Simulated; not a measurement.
# C2H4InK: what the fields show

Input

```
crystal:
  periodic: [false, false, false]
  atoms:
    - {symbol: C, position_ang: [-0.705816, 0.562318, -0.400969]}
    - {symbol: C, position_ang: [-0.226527, -0.676774, -0.652875]}
    - {symbol: In, position_ang: [0.657813, 2.601075, -0.401291]}
    - {symbol: K, position_ang: [0.331382, 0.072007, 2.257166]}
    - {symbol: H, position_ang: [-0.816574, -1.504740, -1.080604]}
    - {symbol: H, position_ang: [0.840229, -0.931667, -0.503539]}
    - {symbol: H, position_ang: [-1.775300, 0.673243, -0.662841]}
    - {symbol: H, position_ang: [1.477613, 2.031576, 1.387974]}
basis:
  gaussian:
    orbitals: def2-TZVPD
hamiltonian:
  xc: {name: PBE0}
output: {forces: true, orbitals: {seedname: orbitals}}
```

Run with:

```sh
dft run input.yaml --threads 2 --pin off --max-ram 4350MiB --events-out events.jsonl --progress --plain --runs-dir runs
```

Geometry: B3LYP-D3(BJ)/def2-SVP; core potentials replace the inner electrons of In.

Theory: isolated molecule in a Gaussian basis; Kohn-Sham density functional theory, functional PBE0.

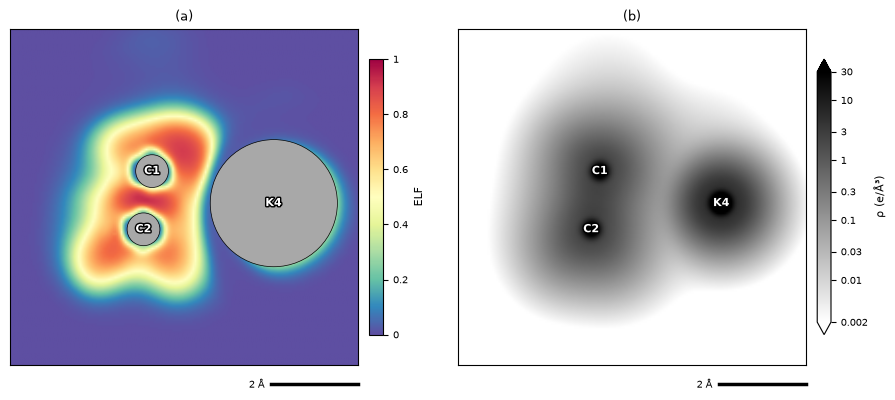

Figure 1. (a) ELF; (b) electron density on the plane of atoms C1, K4 and C2. Grey discs cover the atomic cores in the ELF map.

Q: Read the bonding off the picture.

A: Atoms in the plane: C and K. C–C (1.35 Å): ρ at the midpoint is about 2.3 e/Å³; the ELF peaks at about 0.90 between the atoms, as expected for localised, covalent bonding. C–K (2.90 Å): ρ at the midpoint is about 0.11 e/Å³; the ELF peaks at about 0.75 in the valence shell of C, 0.8 Å from its nucleus, and is about 0.05 at the midpoint. C–K (3.06 Å): the density is about 0.09 e/Å³ at the midpoint; the ELF is about 0.05 at the midpoint.

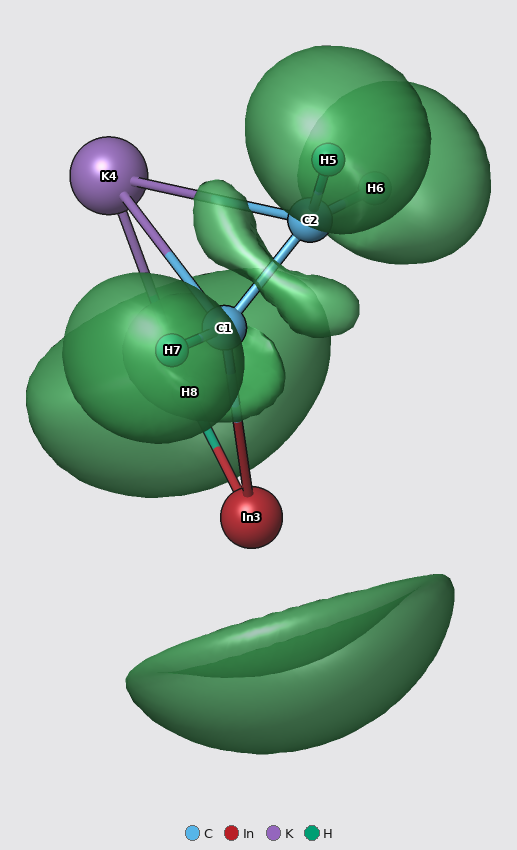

Figure 2. Isosurface of the ELF at 0.8 (green), seen at an oblique angle. Core shells and regions of very low density are left out.

Q: Where are the electrons localised?

A: The surface consists of one region between bonded C–C atoms (shared pairs), four regions around hydrogen nuclei, one lobe on In, pointing away from the bonds (lone pairs) and one region wrapped around C (its valence shell).


 C–In (2.45 Å): the ELF peaks at about 0.95 in the valence shell of C, 0.7 Å from its nucleus, and drops to about 0.15 between the two atoms.

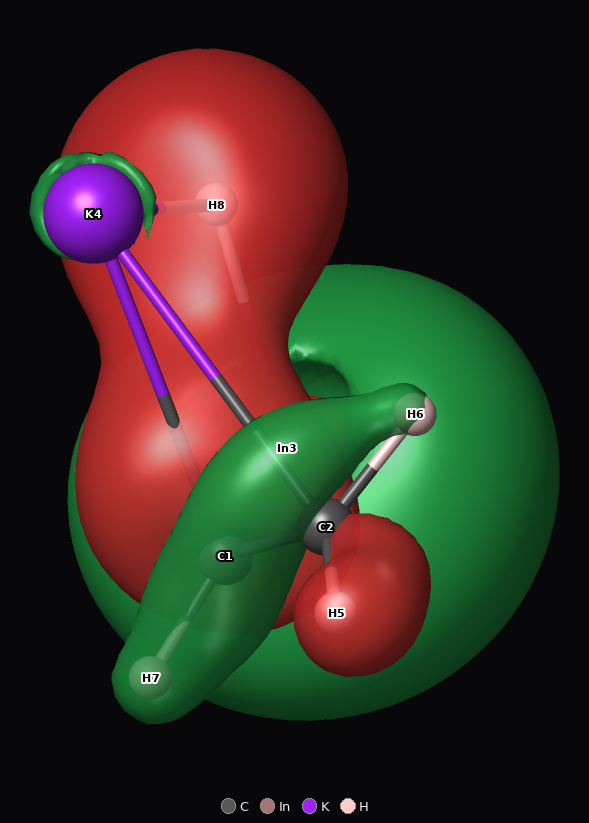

Figure 3. One frontier orbital at ±0.08 Å⁻³ᐟ² (green and red are the two phases), seen at an oblique angle.

Q: Which orbital is it: HOMO or LUMO?

A: The HOMO, at −4.38 eV. Its weight (Hirshfeld) is mainly on In3 (about 65 %), H8 (about 10 %) and C1 (about 10 %).

Run time: the run behind this (8 atoms in its input) took 14 s (wall time) on 2 threads of Intel Xeon at 2.5 GHz (Skylake/Cascade Lake). The host was shared, and the program was a development build.
